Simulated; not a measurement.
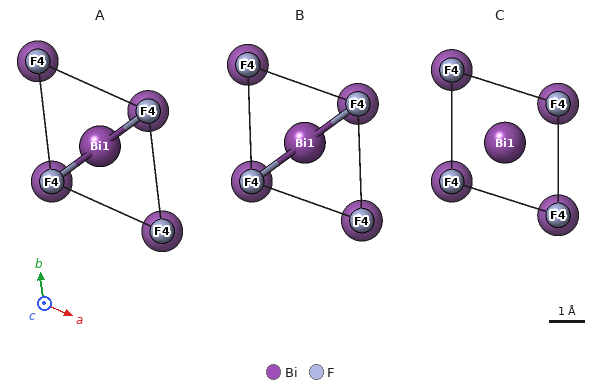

3 geometries from one relaxation of solid Bi3F (a generated structure, set up in Cmmm) (coarse preliminary run), in shuffled order. The picture is a ball-and-stick view of the cell of the calculation, seen along the c axis.

Method: DFT PBE, scalar-relativistic, plane waves, PAW. (plane-wave cutoff 420 eV; k-point mesh 6 × 6 × 2; occupations gaussian; smearing width 0.1 eV; no spin polarisation; cell and atoms relaxed; force threshold 0.04 eV/Å; at most 70 steps)

> Order the frames from highest to lowest energy.

C, B, A. They are steps 0, 4, 15, at +1.738 eV per cell of the calculation, +0.176 eV per cell of the calculation relative to the last. After 11 accepted moves (15 points after the start) the energy has fallen by 1.738 eV per cell of the calculation. The largest force component goes from 2.2 to 0.0016 eV/Å. Pressure: 5.60 GPa at the start and 0.03 GPa at the end. The line search rejected the trial step at point 8 of the run, counted from 0. The SCF was repeated 3 times at an unchanged geometry on a basis and grid sized afresh for the cell, which shifted the energy by 36.9 meV per cell of the calculation at most. The largest moves relative to the cell, 0.50 Å, are those of Bi atoms. F stays in place. The volume changes by +0.3 %, with a = b 3.224 → 3.500 Å (+8.6 %), c 10.543 → 9.964 Å (−5.5 %), γ 107.6° → 120.9°. Near-neighbour distances that change, for instance: Bi–F 3.314 → 2.688 Å. The space group stays Cmmm (No. 65).

Limits of the set-up: without a dispersion correction the spacing of layers or molecules that only dispersion holds together is unreliable.

Time and hardware: the PBE cell relaxation behind this (4 atoms in its input) took 60 s of wall time on one thread of AMD EPYC 7B13 (Zen 3), with a peak memory of 0.47 GiB. Launch command: `dft run input.yaml --threads 1 --pin off --max-ram 2560MiB --backend cpu --events-out ev --progress --plain --runs-dir out`. The host was shared with other jobs. The program was a development build.
